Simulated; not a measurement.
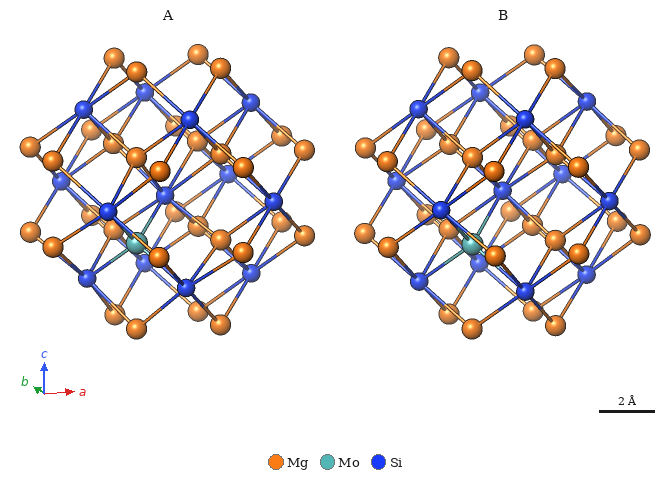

Two geometries of a defect cell of composition Mg63MoSi32 (cell charge +1), drawn at one scale. One is the start of a relaxation, the other its converged end. Style: ball-and-stick. Shown: the atoms within 5.8 Å of the atom that moves most (axes of the cell of the calculation (origin shifted)), slightly off an axis.

Level of theory: DFT, PBEsol, PAW, plane waves. Settings: plane-wave cutoff 420 eV; k-point mesh 1 × 1 × 1; mesh shifted by (0.25, 0.25, 0.25); collinear spin; atoms relaxed in a fixed cell; force threshold 0.03 eV/Å; at most 80 steps.

Which of the two is the end point?

Structure A is the relaxed one. The atoms of the start lie slightly off their symmetric places, so part of the fall in energy undoes that. A Si atom moves most: 0.23 Å roughly along [−1 −1 −1]. By element the largest moves are Si 0.23 Å, Mg 0.09 Å, Mo 0.06 Å. The lattice vectors keep their values. Near-neighbour distances that change, for instance: Mo–Si 2.788 → 2.553 Å, Mo–Si 2.747 → 2.523 Å, Mo–Si 2.742 → 2.551 Å, Mg–Si 2.719 → 2.889 Å. Among the angles between lasting bonds that change: Si–Mg–Si 110.9° → 101.3°, Si–Mg–Si 108.5° → 101.2°, Si–Mg–Si 111.6° → 107.3°. After 3 geometry steps the energy has fallen by 0.875 eV per cell of the calculation. The largest force component goes from 1 to 0.011 eV/Å. The run took 7.7 s on 1 × NVIDIA GB200 with 8 threads of Arm Neoverse-V2, peak memory 2.3 GiB.

Limits of the set-up: the cell is charged, on a uniform background, and energies carry no finite-size correction.
